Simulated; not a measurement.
# KMo: a trial structure relaxed

Aim: relax KMo from this start, nickel arsenide type (P6_3/mmc, No. 194), and see where it ends.

Method: DFT PBE, scalar-relativistic, plane waves, PAW.

**1. The system as given**

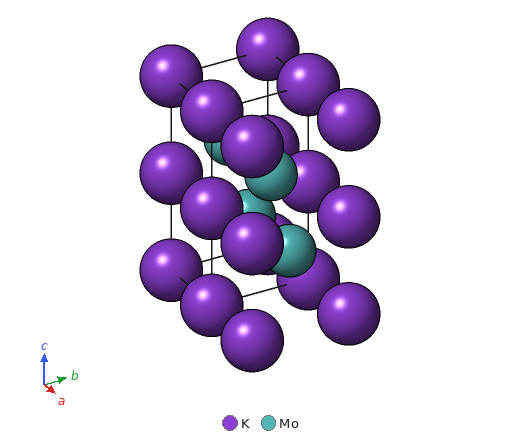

Start, viewed slightly off an axis; potassium purple, molybdenum teal. 2×1×1 cells are drawn. Atoms on the faces are drawn again on the opposite ones.

Structure file:

```
K Mo
1.0
     4.24633    0.00000    0.00000
    -2.12316    3.67743    0.00000
     0.00000    0.00000    6.06619
K Mo
2 2
Direct
  0.00000 0.00000 0.00000
  0.00000 0.00000 0.50000
  0.33333 0.66667 0.25000
  0.66667 0.33333 0.75000
```

**2. Probe: one point at the start**

File input.yaml:

```yaml
crystal:
  lattice:
    - [4.2463295455, 0.0, 0.0]
    - [-2.1231647727, 3.6774292592, 0.0]
    - [0.0, 0.0, 6.0661855737]
  atoms:
    - { symbol: K, position: [0.0, 0.0, 0.0] }
    - { symbol: K, position: [0.0, 0.0, 0.5] }
    - { symbol: Mo, position: [0.3333333333, 0.6666666667, 0.25] }
    - { symbol: Mo, position: [0.6666666667, 0.3333333333, 0.75] }
basis:
  ecutwfc: 420
kpoints:
  mp_grid: { grid: [6, 6, 4] }
hamiltonian:
  xc: pbe
scf:
  occupations: { method: gaussian, width: 0.1 }
  lower_state_search: "off"
output:
  forces: true
  stress: true
  eigenvalues: true
```

The run is started by

```sh
dft run input.yaml --threads 1 --pin off --max-ram 2560MiB --backend cpu --events-out ev --progress --plain --runs-dir out
```

Standard output (excerpt; [...] marks lines left out):

```text
Warning: RAYON_NUM_THREADS=1 ignored (pool sized by the plan → 1); use --threads N
[...]
Pseudopotentials: kind: paw
Pseudopotential: K, paw, valence charge 9, recommended cutoff 420 eV (normal), K.paw
Pseudopotential: Mo, paw, valence charge 14, recommended cutoff 420 eV (normal), Mo.paw
Functional definition: PBE
[...]
Crystal: 4 atoms, lattice volume = 94.727 Å³
Basis set: ecut = 420 eV, 1875 PW (Γ), exchange–correlation on 60×60×90 points (8 copies of the dense FFT grid, shifted against one another)
Bands: 28, of which v1, the nominal top of the filled ones, is band 23 counted from 1 (22 counted from 0)
Symmetry: 24 space group operations
Space group: P63/mmc (ITA 194), of the structure as read, at distance tolerance 4.6e-5 Å
[...]
SCF converged after 7 iterations
Free energy (F): -12973.057134 eV
[...]
E sigma→0 (E₀):  -12973.024068 eV
Entropy (-TS):   -0.066132 eV (-16.533 meV/atom)
Fermi energy:    10.353438 eV
[...]
--- Forces (eV/Å), atoms counted from 1 ---
  atom   1  K     -0.00000000     0.00000000    -0.00000000
  atom   2  K     -0.00000000     0.00000000     0.00000000
  atom   3  Mo    -0.00000000    -0.00000000     0.00000000
  atom   4  Mo     0.00000000     0.00000000     0.00000000
[...]
--- Stress (GPa, compression-positive) ---
        6.382393       0.000000       0.000000
        0.000000       6.382393       0.000000
        0.000000       0.000000       3.942886
  P = ⅓ Tr σ = 5.5692 GPa (55.692 kbar)
--- Band table (eV; the first three rows and the last of 21) ---
[...]
```

Run time: 2.3 s. Hardware: 1 thread of Intel Xeon 6975P-C (Granite Rapids), shared host; peak memory 0.39 GiB.

The probe gives pressure 5.6 GPa, largest force 0.00 eV/Å, gap on this mesh none (metal). Stress or forces are large, so a loose relaxation on a coarse mesh comes first.

**3. Coarse relaxation**

input.yaml, as its differences from that of step 2:

```diff
@@ -23 +23,6 @@
   eigenvalues: true
+relax:
+  adjacent_minimum: "off"
+  f_tol: 0.04
+  max_steps: 70
+  cell: { stress_tol: 0.4 }
```

The run is started by

```sh
dft run input.yaml --threads 1 --pin off --max-ram 2560MiB --backend cpu --events-out ev --progress --plain --runs-dir out
```

Standard output:

```text
Warning: RAYON_NUM_THREADS=1 ignored (pool sized by the plan → 1); use --threads N
Engine: dft, x86_64-unknown-linux-gnu
[... 4 set-up lines as earlier in the session ...]
  parameter kappa = 0.804
  parameter beta = 0.06672455060314922
  exchange = pbe_x(kappa = kappa, mu = beta*pi^2/3)
  correlation = pbe_c(beta = beta)
Crystal: 4 atoms, lattice volume = 94.727 Å³
Basis set: ecut = 420 eV, 1875 PW (Γ), exchange–correlation on 60×60×90 points (8 copies of the dense FFT grid, shifted against one another)
Bands: 28, of which v1, the nominal top of the filled ones, is band 23 counted from 1 (22 counted from 0)
[... 2 set-up lines as earlier in the session ...]
k-points: 21 of 144
Non-local potential: K, projectors of the file, l = 0: 3, l = 1: 2, l = 2: 2
Non-local potential: Mo, projectors of the file, l = 0: 3, l = 1: 2, l = 2: 2, l = 3: 1
PAW form: soft (Blöchl's): semilocal exchange-correlation on the pseudo side does not see the compensation charge
PAW one-centre angular grid: K, 110 points (default); XC on 64 Gauss nodes
PAW one-centre angular grid: Mo, 590 points (default); XC on 64 Gauss nodes
Initial density: superposition of atomic densities (neutral atoms: chi_scale 0, normalization atom), corrected by the library's trained network
Initial wavefunctions: pseudopotential atomic-orbital guess
Functional: x = pbe(κ = 0.804, μ = 0.2195149727645171), c = pbe(β = 0.06672455060314922)
SCF iter   1: F=—  HF=-12973.068049 eV  |F-HF|=—  |Δ(HF+E_count)|=         —  Δρ=1.07e-2  dr2=7.19e-2  ethr=1.77e-3  ⟨swp⟩=6.2  Hψ=5303  notcnv=0  defer=3
automatic band count: the SCF goes on with 33 bands, as 28 were too few: the levels above may hold too much charge
preconditioner: auto → Kerker (q_TF=auto, 2.419 Å⁻¹)  [metal: Δε(μ)=0.014 eV  Ē_g=9.485 eV  σ=0.100 eV  W_gap=0.08  n_scr=22 (ndim 8)  ℏωp=19.5 eV  f_vac=0.000  D(μ)=12.56/eV (n_scr^D=182)]
SCF iter   2: F=—  HF=-12973.060279 eV  |F-HF|=—  |Δ(HF+E_count)|=   7.77e-3  Δρ=5.24e-3  dr2=2.08e-2  ethr=1.56e-4  ⟨swp⟩=1.0  Hψ=861  notcnv=0  defer=4
SCF iter   3: F=—  HF=-12973.057945 eV  |F-HF|=—  |Δ(HF+E_count)|=   2.33e-3  Δρ=1.64e-3  dr2=4.09e-3  ethr=4.53e-5  ⟨swp⟩=1.0  Hψ=648  notcnv=0  defer=4
SCF iter   4: F=—  HF=-12973.057175 eV  |F-HF|=—  |Δ(HF+E_count)|=   7.70e-4  Δρ=5.54e-4  dr2=3.52e-4  ethr=8.89e-6  ⟨swp⟩=1.3  Hψ=690  notcnv=0  defer=4
SCF iter   5: F=—  HF=-12973.057139 eV  |F-HF|=—  |Δ(HF+E_count)|=   3.59e-5  Δρ=1.14e-4  dr2=1.09e-5  ethr=7.65e-7  ⟨swp⟩=2.2  Hψ=810  notcnv=0  defer=4
SCF iter   6: F=—  HF=-12973.057134 eV  |F-HF|=—  |Δ(HF+E_count)|=   4.66e-6  Δρ=2.34e-5  dr2=4.82e-7  ethr=2.37e-8  ⟨swp⟩=2.0  Hψ=814  notcnv=0  defer=4
SCF iter   7: F=-12973.057134 eV  HF=-12973.057134 eV  |F-HF|=3.65e-9  |Δ(HF+E_count)|=   1.88e-7  Δρ=5.86e-6  dr2=2.43e-8  ethr=2.17e-10  ⟨swp⟩=8.1  Hψ=2933  notcnv=0
SCF 1 converged in 7 iterations: F = -12973.057134 eV  dr2 = 2.43e-8
relax step   1: F+E_penalty+E_count = -12973.05713439 eV  Δ(F+E_penalty+E_count) = +0.000e0 eV  max|allowed force component| = 9.252e-17 eV/Å  Δτ_max = 0.0000 Å  P = +5.569 GPa  Ω = 94.727 Å³  (7 SCF iters, dr2 threshold 1.00e-7 eV, accepted)
Crystal: 4 atoms, lattice volume = 106.351 Å³
Basis set: ecut = 420 eV, 2091 PW (Γ), exchange–correlation on 60×60×90 points (8 copies of the dense FFT grid, shifted against one another)
Bands: 33, of which v1, the nominal top of the filled ones, is band 23 counted from 1 (22 counted from 0)
Initial density: handed on by an earlier stage of this run
Initial wavefunctions: those handed on with the density
iter 1 solved again at ethr=1.39e-4 eV; its pass at ethr=3.10e-3 eV (dr2=6.39e-2 eV) is discarded
SCF iter   1: F=—  HF=-12973.361422 eV  |F-HF|=—  |Δ(HF+E_count)|=         —  Δρ=5.96e-3  dr2=6.42e-2  ethr=1.39e-4  ⟨swp⟩=1.0  Hψ=3427  notcnv=0
preconditioner: auto → Kerker (q_TF=auto, 2.373 Å⁻¹)  [metal: Δε(μ)=0.018 eV  Ē_g=9.108 eV  σ=0.100 eV  W_gap=0.10  n_scr=22 (ndim 8)  ℏωp=18.4 eV  f_vac=0.000  D(μ)=15.30/eV (n_scr^D=238)]
SCF iter   2: F=—  HF=-12973.352572 eV  |F-HF|=—  |Δ(HF+E_count)|=   8.85e-3  Δρ=2.71e-3  dr2=1.52e-2  ethr=1.39e-4  ⟨swp⟩=1.0  Hψ=693  notcnv=0
SCF iter   3: F=—  HF=-12973.350177 eV  |F-HF|=—  |Δ(HF+E_count)|=   2.39e-3  Δρ=1.04e-3  dr2=1.85e-3  ethr=3.31e-5  ⟨swp⟩=2.0  Hψ=805  notcnv=0
SCF iter   4: F=—  HF=-12973.349922 eV  |F-HF|=—  |Δ(HF+E_count)|=   2.56e-4  Δρ=3.06e-4  dr2=1.24e-4  ethr=4.02e-6  ⟨swp⟩=1.9  Hψ=768  notcnv=0
SCF iter   5: F=—  HF=-12973.349934 eV  |F-HF|=—  |Δ(HF+E_count)|=   1.27e-5  Δρ=7.63e-5  dr2=6.04e-6  ethr=2.70e-7  ⟨swp⟩=2.2  Hψ=1179  notcnv=0
SCF iter   6: F=—  HF=-12973.349937 eV  |F-HF|=—  |Δ(HF+E_count)|=   2.48e-6  Δρ=1.85e-5  dr2=5.11e-7  ethr=1.31e-8  ⟨swp⟩=2.1  Hψ=806  notcnv=0
SCF iter   7: F=-12973.349937 eV  HF=-12973.349937 eV  |F-HF|=1.39e-8  |Δ(HF+E_count)|=   2.88e-8  Δρ=5.20e-6  dr2=5.33e-8  ethr=8.70e-10  ⟨swp⟩=4.2  Hψ=1959  notcnv=0
SCF 2 converged in 7 iterations: F = -12973.349937 eV  dr2 = 5.33e-8
relax step   2: F+E_penalty+E_count = -12973.34993679 eV  Δ(F+E_penalty+E_count) = -2.928e-1 eV  max|allowed force component| = 1.018e-16 eV/Å  Δτ_max = 0.0000 Å  P = +2.027 GPa  Ω = 106.351 Å³  energy of the carried Pulay correction = -7.872e-4 eV  (7 SCF iters, dr2 threshold 4.00e-7 eV, accepted)
Crystal: 4 atoms, lattice volume = 114.900 Å³
Basis set: ecut = 420 eV, 2235 PW (Γ), exchange–correlation on 60×60×90 points (8 copies of the dense FFT grid, shifted against one another)
iter 1 solved again at ethr=1.24e-4 eV; its pass at ethr=3.10e-3 eV (dr2=5.69e-2 eV) is discarded
SCF iter   1: F=—  HF=-12973.506348 eV  |F-HF|=—  |Δ(HF+E_count)|=         —  Δρ=6.32e-3  dr2=5.59e-2  ethr=1.24e-4  ⟨swp⟩=1.2  Hψ=3698  notcnv=0
preconditioner: auto → Kerker (q_TF=auto, 2.342 Å⁻¹)  [metal: Δε(μ)=0.007 eV  Ē_g=8.955 eV  σ=0.100 eV  W_gap=0.04  n_scr=22 (ndim 8)  ℏωp=17.7 eV  f_vac=0.000  D(μ)=18.37/eV (n_scr^D=298)]
SCF iter   2: F=—  HF=-12973.498896 eV  |F-HF|=—  |Δ(HF+E_count)|=   7.45e-3  Δρ=2.39e-3  dr2=7.17e-3  ethr=1.22e-4  ⟨swp⟩=1.0  Hψ=693  notcnv=0
SCF iter   3: F=—  HF=-12973.498379 eV  |F-HF|=—  |Δ(HF+E_count)|=   5.16e-4  Δρ=1.18e-3  dr2=2.68e-3  ethr=1.56e-5  ⟨swp⟩=1.0  Hψ=693  notcnv=0
SCF iter   4: F=—  HF=-12973.498214 eV  |F-HF|=—  |Δ(HF+E_count)|=   1.66e-4  Δρ=2.56e-4  dr2=7.83e-5  ethr=5.83e-6  ⟨swp⟩=2.0  Hψ=786  notcnv=0
SCF iter   5: F=—  HF=-12973.498252 eV  |F-HF|=—  |Δ(HF+E_count)|=   3.81e-5  Δρ=6.40e-5  dr2=4.88e-6  ethr=1.70e-7  ⟨swp⟩=2.3  Hψ=960  notcnv=0
SCF iter   6: F=—  HF=-12973.498254 eV  |F-HF|=—  |Δ(HF+E_count)|=   1.83e-6  Δρ=1.58e-5  dr2=4.16e-7  ethr=1.06e-8  ⟨swp⟩=2.0  Hψ=800  notcnv=0
SCF iter   7: F=-12973.498254 eV  HF=-12973.498254 eV  |F-HF|=1.16e-8  |Δ(HF+E_count)|=   6.38e-8  Δρ=4.64e-6  dr2=5.12e-8  ethr=8.70e-10  ⟨swp⟩=4.2  Hψ=1976  notcnv=0
SCF 3 converged in 7 iterations: F = -12973.498254 eV  dr2 = 5.12e-8
relax step   3: F+E_penalty+E_count = -12973.49825382 eV  Δ(F+E_penalty+E_count) = -1.483e-1 eV  max|allowed force component| = 6.939e-17 eV/Å  Δτ_max = 0.0000 Å  P = +0.166 GPa  Ω = 114.900 Å³  energy of the carried Pulay correction = -1.300e-3 eV  (7 SCF iters, dr2 threshold 4.00e-7 eV, accepted)
[... from here on, the SCF cycles and remarks between the steps are left out ...]
relax step   4: F+E_penalty+E_count = -12973.70373977 eV  Δ(F+E_penalty+E_count) = -2.055e-1 eV  max|allowed force component| = 5.782e-17 eV/Å  Δτ_max = 0.0000 Å  P = -1.001 GPa  Ω = 117.927 Å³  energy of the carried Pulay correction = -1.454e-3 eV  (7 SCF iters, dr2 threshold 4.00e-7 eV, accepted)
relax step   5: F+E_penalty+E_count = -12973.89901793 eV  Δ(F+E_penalty+E_count) = -1.953e-1 eV  max|allowed force component| = 1.850e-17 eV/Å  Δτ_max = 0.0000 Å  P = -1.701 GPa  Ω = 116.846 Å³  energy of the carried Pulay correction = -1.374e-3 eV  (7 SCF iters, dr2 threshold 4.00e-7 eV, accepted)
relax step   6: F+E_penalty+E_count = -12974.05497639 eV  Δ(F+E_penalty+E_count) = -1.560e-1 eV  max|allowed force component| = 3.701e-17 eV/Å  Δτ_max = 0.0000 Å  P = -1.414 GPa  Ω = 111.665 Å³  energy of the carried Pulay correction = -1.053e-3 eV  (7 SCF iters, dr2 threshold 4.00e-7 eV, accepted)
relax step   7: F+E_penalty+E_count = -12974.11922960 eV  Δ(F+E_penalty+E_count) = -6.425e-2 eV  max|allowed force component| = 8.095e-17 eV/Å  Δτ_max = 0.0000 Å  P = -0.100 GPa  Ω = 104.825 Å³  energy of the carried Pulay correction = -6.118e-4 eV  (7 SCF iters, dr2 threshold 4.00e-7 eV, accepted)
relax step   8: F+E_penalty+E_count = -12974.12220858 eV  Δ(F+E_penalty+E_count) = -2.979e-3 eV  max|allowed force component| = 1.665e-16 eV/Å  Δτ_max = 0.0000 Å  P = -0.034 GPa  Ω = 104.687 Å³  energy of the carried Pulay correction = -6.057e-4 eV  (6 SCF iters, dr2 threshold 4.00e-7 eV, accepted)
relax step   9: F+E_penalty+E_count = -12974.14346045 eV  Δ(F+E_penalty+E_count) = -2.125e-2 eV  max|allowed force component| = 1.712e-16 eV/Å  Δτ_max = 0.0000 Å  P = +0.347 GPa  Ω = 104.687 Å³  stress off target by 5.70e-1 GPa  SCF on the basis re-selected at this cell (its energy is not comparable with the rows above)  (6 SCF iters)
relax step  10: F+E_penalty+E_count = -12974.14595484 eV  Δ(F+E_penalty+E_count) = -2.494e-3 eV  max|allowed force component| = 6.245e-17 eV/Å  Δτ_max = 0.0000 Å  P = +0.108 GPa  Ω = 105.714 Å³  energy of the carried Pulay correction = -7.424e-5 eV  (6 SCF iters, dr2 threshold 4.00e-7 eV, accepted)
iter 1 solved again at ethr=3.15e-6 eV; its pass at ethr=3.10e-3 eV (dr2=1.45e-3 eV) is discarded
SCF iter   1: F=—  HF=-12974.146386 eV  |F-HF|=—  |Δ(HF+E_count)|=         —  Δρ=5.97e-5  dr2=1.08e-7  ethr=3.15e-6  ⟨swp⟩=2.5  Hψ=4271  notcnv=0
eigensolver tolerance schedule: the retry pair's looser diagonalisation over-reported the residual by 13385.99 of it (diagonalisation noise at an unbounded share of the residual, at the tolerance the schedule requests for it); recorded, not acted on — ethr = c·dr2/N_el stays at c = 1.0e-1
preconditioner: auto → Kerker (q_TF=auto, 2.375 Å⁻¹)  [metal: Δε(μ)=0.020 eV  Ē_g=9.489 eV  σ=0.100 eV  W_gap=0.11  n_scr=20 (ndim 8)  ℏωp=18.4 eV  f_vac=0.000  D(μ)=11.35/eV (n_scr^D=150)]
SCF iter   2: F=—  HF=-12974.146012 eV  |F-HF|=—  |Δ(HF+E_count)|=   3.74e-4  Δρ=3.01e-5  dr2=2.70e-8  ethr=2.36e-10  ⟨swp⟩=3.0  Hψ=1505  notcnv=0
iter 3 did not close the SCF: its close was put off for the readings that it lacked (scf_convergence_deferred on its scf_iter line)
SCF iter   3: F=-12974.146020 eV  HF=-12974.146020 eV  |F-HF|=3.87e-7  |Δ(HF+E_count)|=   7.62e-6  Δρ=6.65e-6  dr2=1.92e-9  ethr=5.86e-11  ⟨swp⟩=2.0  Hψ=756  notcnv=0
iter 4 did not close the SCF: its close was put off for the readings that it lacked (scf_convergence_deferred on its scf_iter line)
SCF iter   4: F=-12974.146020 eV  HF=-12974.146020 eV  |F-HF|=2.27e-10  |Δ(HF+E_count)|=   3.87e-7  Δρ=4.78e-7  dr2=2.42e-10  ethr=4.17e-12  ⟨swp⟩=2.1  Hψ=762  notcnv=0
iter 5 did not close the SCF: its close was put off for the readings that it lacked (scf_convergence_deferred on its scf_iter line)
SCF iter   5: F=-12974.146020 eV  HF=-12974.146020 eV  |F-HF|=1.82e-12  |Δ(HF+E_count)|=  2.56e-10  Δρ=1.27e-7  dr2=2.00e-11  ethr=1.00e-12  ⟨swp⟩=2.0  Hψ=721  notcnv=0
SCF iter   6: F=-12974.146020 eV  HF=-12974.146020 eV  |F-HF|=1.82e-12  |Δ(HF+E_count)|=  3.64e-12  Δρ=9.56e-8  dr2=4.85e-12  ethr=1.00e-12  ⟨swp⟩=1.3  Hψ=1494  notcnv=0
SCF 11 converged in 6 iterations: F = -12974.146020 eV  dr2 = 4.85e-12
relax step  11: F+E_penalty+E_count = -12974.14602037 eV  Δ(F+E_penalty+E_count) = -6.552e-5 eV  max|allowed force component| = 5.782e-17 eV/Å  Δτ_max = 0.0000 Å  P = +0.107 GPa  Ω = 105.714 Å³  stress off target by 1.45e-1 GPa  SCF on the basis re-selected at this cell (its energy is not comparable with the rows above)  (6 SCF iters)
basis re-selected at this cell: Δ(F+E_penalty+E_count) = -6.552e-5 eV, ΔP = -0.001 GPa vs the last step (what re-selecting the basis moved, of the pressure what is left beyond the Pulay correction that the steps carried, after the strain that the cell walked since its last selection, with what the two solves' SCF thresholds leave and, on support functions, any second-order correction that the steps lacked; it is no measure of the basis error at this ecutwfc). This SCF's stress stands 1.45e-1 GPa from its target on what of the cell is left free (relax.cell.stress_tol is 4.00e-1 GPa) and its largest allowed force component is 5.78e-17 eV/Å (relax.f_tol is 4.00e-2 eV/Å): within both
SCF converged after 6 iterations
Free energy (F): -12974.146020 eV
Harris-Foulkes:  -12974.146020 eV  (|F-HF|=1.82e-12)
Internal energy: -12974.089261 eV  (E = F + TS)
E sigma→0 (E₀):  -12974.117640 eV
Entropy (-TS):   -0.056760 eV (-14.190 meV/atom)
Fermi energy:    9.004840 eV
--- Per-component energies (eV) ---
  E_band       = -559.205679
  E_kinetic    = 1388.189790
  E_local      = -3610.305040  (includes V_loc(G=0)·N_el)
  E_nonlocal   = 323.005576
  E_hartree    = 1233.197594
  E_xc         = -628.771679
  E_vxc        = -776.384690  (∫ρ·V_xc dr)
  E_paw        = -7969.595256  (= ΣΔE_a)
  E_vpaw       = -350.106552  (= ΣTr[D̂ρ^β])
  E_aug_tail   = 0.000084  (compensation charges beyond the density's cutoff)
  E_ewald      = -3709.810330
  E_smearing   = -0.056760  (= −TS)
  E_closure    = -0.000000  (closes the sum)
  Σ components = -12974.146020   (vs F -12974.146020, Δ=0.00e0)
--- Forces (eV/Å), atoms counted from 1 ---
  atom   1  K      0.00000000     0.00000000     0.00000000
  atom   2  K      0.00000000    -0.00000000     0.00000000
  atom   3  Mo     0.00000000    -0.00000000    -0.00000000
  atom   4  Mo    -0.00000000     0.00000000     0.00000000
  max |Σ_I F_I| component: 2.78e-17 eV/Å
--- Stress (GPa, compression-positive) ---
        0.144605       0.000000       0.000000
        0.000000       0.144605       0.000000
        0.000000       0.000000       0.032331
  P = ⅓ Tr σ = 0.1072 GPa (1.072 kbar)
--- Band table (eV; the first three rows and the last of 21) ---
  k-point 0: bands = ["-51.7276", "-51.7235", "-25.9310", "-25.8940", "-25.7699", "-25.7699", "-25.7499", "-25.7499", "-22.6135", "-21.4783", "-8.1084", "-5.9674", "-5.9674", "-5.0636", "-5.0636", "-3.4230", "5.4101", "7.8770", "8.1843", "8.1843", "8.3146", "8.3146", "8.9498", "8.9498", "9.4710", "9.7293", "9.7293", "11.2163", "11.2163", "11.4361", "13.6662", "13.7052", "13.7631"]
  k-point 1: bands = ["-51.7270", "-51.7241", "-25.9260", "-25.8999", "-25.7669", "-25.7669", "-25.7528", "-25.7528", "-22.4675", "-21.6689", "-7.5109", "-5.8476", "-5.8476", "-5.2103", "-5.2103", "-4.2497", "5.8633", "7.9217", "8.1083", "8.1083", "8.2604", "8.2604", "9.1076", "9.1076", "9.4297", "9.4777", "9.4777", "9.8925", "12.0669", "12.0669", "14.2412", "14.2412", "14.8923"]
  k-point 2: bands = ["-51.7255", "-51.7255", "-25.9134", "-25.9134", "-25.7598", "-25.7598", "-25.7598", "-25.7598", "-22.0900", "-22.0900", "-5.9852", "-5.9852", "-5.5422", "-5.5422", "-5.5422", "-5.5422", "7.0586", "7.0586", "8.1152", "8.1152", "8.1152", "8.1152", "9.2374", "9.2374", "9.3088", "9.3088", "9.3088", "9.3088", "13.7469", "13.7469", "13.7469", "13.7469", "15.6324"]
  k-point 20: bands = ["-51.7255", "-51.7255", "-25.9141", "-25.9141", "-25.7648", "-25.7648", "-25.7589", "-25.7589", "-22.0840", "-22.0840", "-5.9757", "-5.9757", "-5.5803", "-5.5803", "-5.5453", "-5.5453", "8.1532", "8.1532", "8.1639", "8.1639", "8.3543", "8.3543", "8.9913", "8.9913", "9.0315", "9.0315", "10.4889", "10.4889", "10.5976", "10.5976", "13.4712", "13.4712", "14.9723"]
--- Relaxed structure (9 steps of the walk, 9 accepted, 2 SCFs on fresh bases) ---
  F+E_penalty+E_count = -12974.14602037 eV   max|allowed force component| = 5.782e-17 eV/Å   (the final SCF, on the basis selected at the relaxed cell)
  cell:  # Å, volume = 105.7138 Å³
    - [4.958966371679924, -3.3712026256739096e-11, 0.0]
    - [-2.479483185810767, 4.294590854404416, 0.0]
    - [0.0, 0.0, 4.963849813484484]
  atoms:
    - { symbol: K, position: [-3.0386411259495157e-34, -1.7661789424007103e-34, -4.464649080365391e-35] }
    - { symbol: K, position: [-7.026578387931686e-34, -4.488413049755728e-34, 0.5] }
    - { symbol: Mo, position: [0.33333333333333337, 0.6666666666666667, 0.25] }
    - { symbol: Mo, position: [0.6666666666666669, 0.3333333333333333, 0.75] }
```

Wall time 32 s (1 thread of Intel Xeon 6975P-C (Granite Rapids), shared host); peak memory 0.42 GiB.

The steps of the relaxation:

```csv
step,E - E(step 1) (eV/cell),largest force component (eV/Å),pressure (GPa),volume (Å³)
1,0.0000,0.0000,5.57,94.73
2,-0.2928,0.0000,2.03,106.35
3,-0.4411,0.0000,0.17,114.90
4,-0.6466,0.0000,-1.00,117.93
5,-0.8419,0.0000,-1.70,116.85
6,-0.9978,0.0000,-1.41,111.66
7,-1.0621,0.0000,-0.10,104.83
8,-1.0651,0.0000,-0.03,104.69
9,-1.0863,0.0000,0.35,104.69
10,-1.0888,0.0000,0.11,105.71
11,-1.0889,0.0000,0.11,105.71
```

Step 1 is the start. Steps 9, 11 each repeat the geometry before them on a plane-wave basis chosen anew, so the energy can jump there without any move.

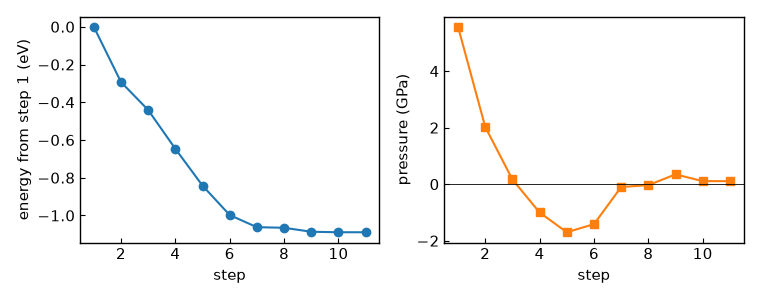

Energy and pressure along the relaxation.

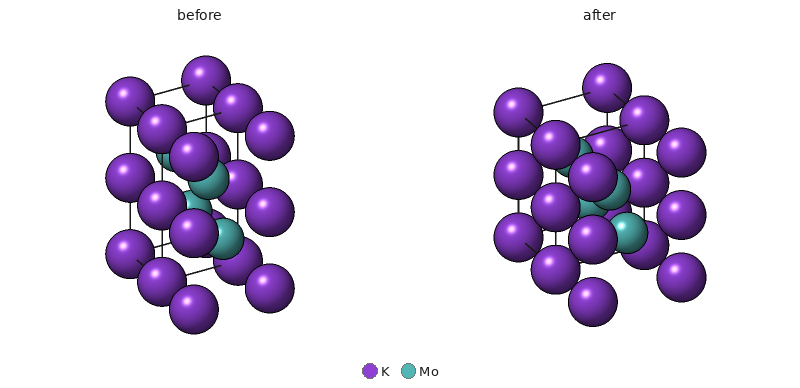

Before and after, at one scale.

|  | before | after | change |
| --- | --- | --- | --- |
| a (Å) | 4.246 | 4.959 | +16.8 % |
| b (Å) | 4.246 | 4.959 | +16.8 % |
| c (Å) | 6.066 | 4.964 | -18.2 % |
| volume (Å³/atom) | 23.68 | 26.43 | +11.6 % |
| shortest distance (Å) | 2.883 | 2.482 | -13.9 % |
| space group (0.01 Å) | P6_3/mmc | P6_3/mmc | same |

The run keeps the 24 symmetry operations of the start, so it could not have lowered the symmetry.

(Continued in part 2 of 3.)
